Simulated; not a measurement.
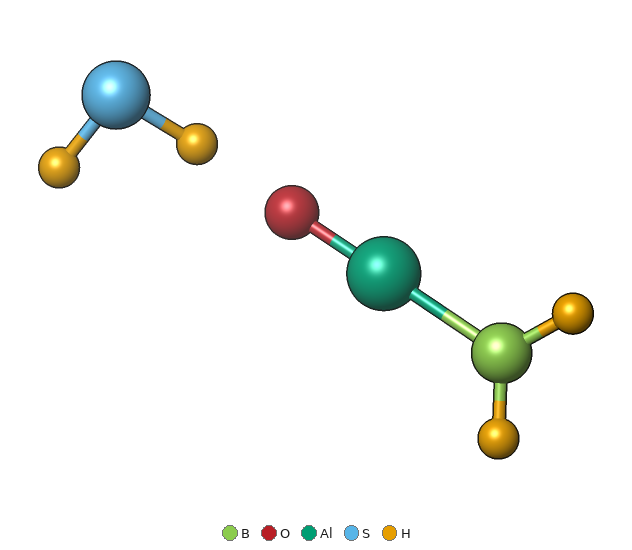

The geometry was computed by an optimisation with PBE-D4/def2-SVP. No frequency run is at hand to confirm it as a minimum. Method: RKS PBE-D4/def2-SVP.

Predict the main results.

The species is AlBH₄OS.
- dipole moment: 5.76 D
- dispersion correction: −12.2 kJ/mol

The run behind this (8 atoms in its input) took 52 s of wall time on 2 threads of Arm Neoverse V2. The host was shared, so the time is rough. The program was a development build.
